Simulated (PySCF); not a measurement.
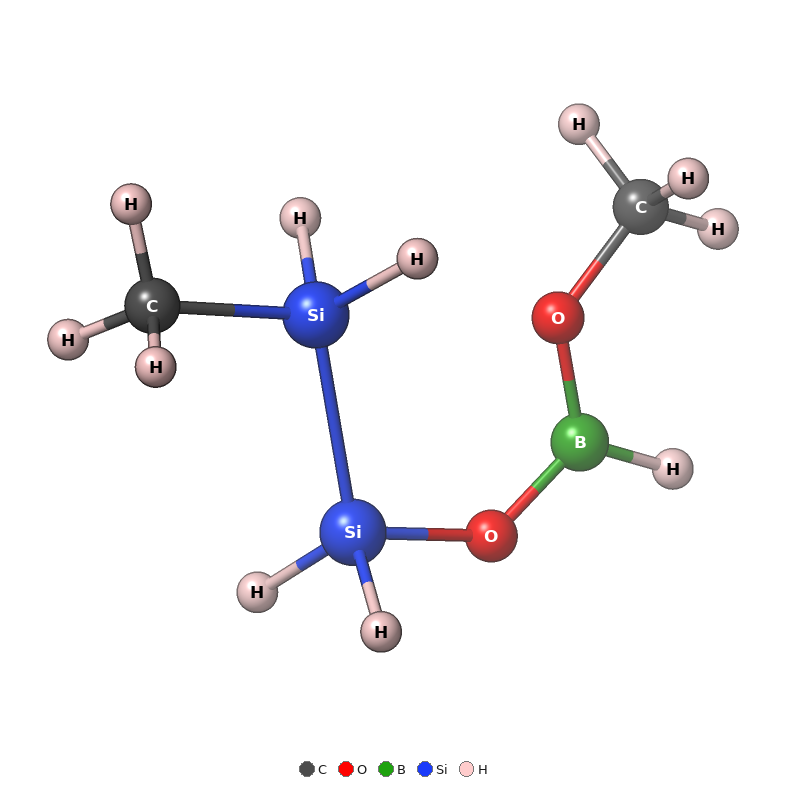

Orthographic view. Atoms fade into the background with distance from the viewer. The computed structure is the end point of a GFN2-xTB optimisation. No frequency run is at hand to confirm it as a minimum.

Write the InChI string.

InChI=1S/C2H11BO2Si2/c1-4-3-5-7-6-2/h3H,6-7H2,1-2H3

Cost: the TDDFT CAM-B3LYP/def2-SVPD run behind this (18 atoms in its input) took 84 s (wall time) on one thread of Arm Neoverse V1, with a peak memory of 1.2 GiB. The host was shared with other jobs.
